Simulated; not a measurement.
# Relaxation around a Mg interstitial in BN

A Mg interstitial in BN, a crystal with space group F4̄3m: charge state +2, in a supercell of 129 atoms. The atoms were relaxed with r²SCAN.

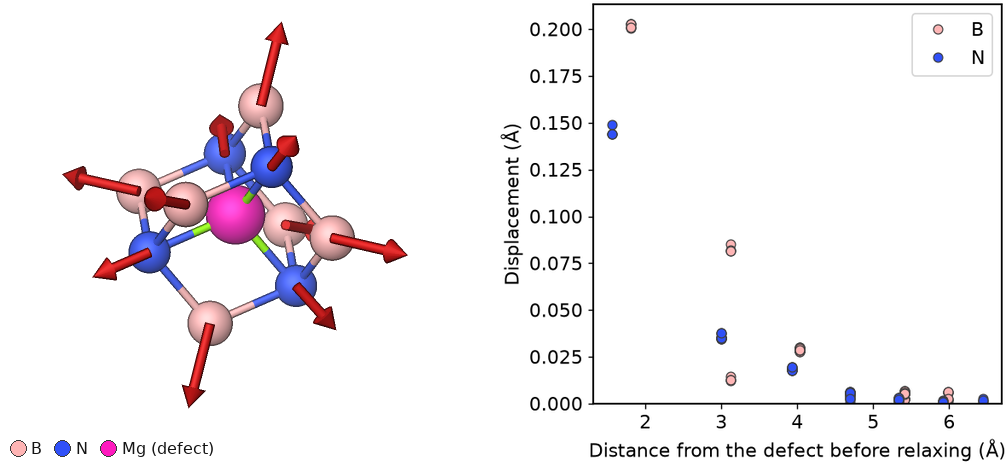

Left: the surroundings of the defect before relaxing, with arrows 7 times as long as the displacements. Right: how far each other atom moves.

The nearest neighbours of the Mg atom are four N. Their distance from it grows from 1.56 to 1.71 Å on average. The largest displacement of another atom is 0.20 Å; beyond 5.1 Å, half the shortest distance between a defect and its periodic image, no atom moves by more than 0.01 Å.

The run (relaxation of atoms, r2SCAN, MgB64N64, 129 atoms, charge +2, k-mesh 1×1×1, cutoff 500 eV) took 3.3 min on 4 threads of Arm Neoverse V1, shared host.
